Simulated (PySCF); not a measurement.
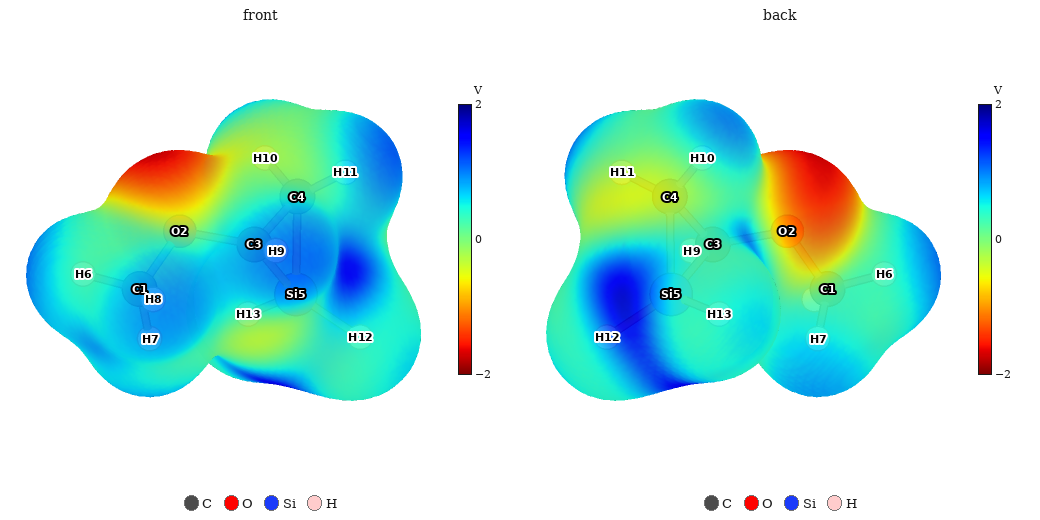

Figure. C3H8OSi. The electrostatic potential painted on the density surface at 0.004 e/bohr³, seen from the front and from behind; red is negative and blue positive.

Geometry: GFN2-xTB.

Theory: PySCF, PBE0/def2-SVPD, SCF density, gas phase.

| atom | x (Å) | y (Å) | z (Å) |
| --- | --- | --- | --- |
| C | 1.6697 | -1.0464 | 0.5604 |
| O | 0.7824 | -0.0589 | 1.0077 |
| C | 0.1111 | 0.5858 | -0.0392 |
| C | -1.1674 | 1.3012 | 0.3816 |
| Si | -1.4805 | -0.1908 | -0.7244 |
| H | 2.1092 | -1.5034 | 1.4453 |
| H | 1.1431 | -1.8098 | -0.0291 |
| H | 2.4649 | -0.6157 | -0.0618 |
| H | 0.7902 | 1.1438 | -0.6867 |
| H | -1.3811 | 1.2334 | 1.4385 |
| H | -1.2855 | 2.3088 | 0.0093 |
| H | -1.8127 | 0.0552 | -2.1151 |
| H | -1.9480 | -1.4028 | -0.0828 |

> Describe the electrostatic potential map.

The most negative region (about −1.7 V, or −39 kcal/mol for a unit charge) lies over O2, the most positive (about +1.6 V, or +37 kcal/mol for a unit charge) over Si5. O2 is a likely acceptor of a hydrogen bond.

> How polar is the molecule by this calculation?

Its dipole moment is 1.11 D.

Timing: the TDDFT PBE0/def2-SVPD run behind this (13 atoms in its input) took 40 s of wall time on one thread of Arm Neoverse N1, with a peak memory of 0.7 GiB. The host was shared, so the time is rough.
